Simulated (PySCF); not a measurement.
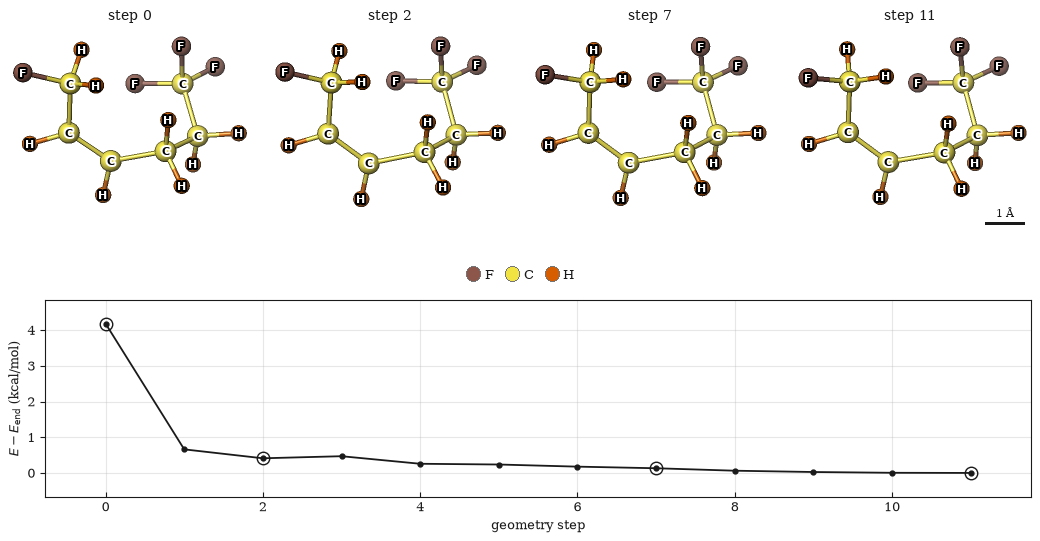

Frames of a relaxation of C₆H₈F₄, marked on the history of the run. A ball-and-stick model, seen at a tilt.

The start comes from GFN2-xTB. Its atoms were then displaced at random by about 0.01 Å.

Method: PBE0-D3(BJ)/def2-SVP geometry optimisation, gas phase (PySCF 2.14.0, density-fitted response routines). 

Question: What happens along the run?

Answer: An H atom moves most after the best rigid fit: 0.50 Å. Largest moves by element: H 0.50 Å, F 0.36 Å, C 0.08 Å. Some distances before and after: C–H 1.068 → 1.096 Å, C–F 1.346 → 1.375 Å, C–C 1.354 → 1.336 Å, C–H 1.085 → 1.101 Å. Bond angles that change, for instance: C–C–C 110.0° → 114.6°, F–C–H 105.5° → 108.7°, H–C–H 108.8° → 106.4°. Among other motions, groups turn about C–C by about 20°. After 11 geometry steps the energy has fallen by 4.18 kcal/mol. Cost: 5.4 min on 1 thread of Arm Neoverse N1, with other jobs on the host. From step 0 to 2: an H atom moves most (0.27 Å), energy −3.77 kcal/mol. From step 2 to 7: an H atom moves most (0.14 Å), energy −0.28 kcal/mol. From step 7 to 11: an F atom moves most (0.19 Å), energy −0.13 kcal/mol.
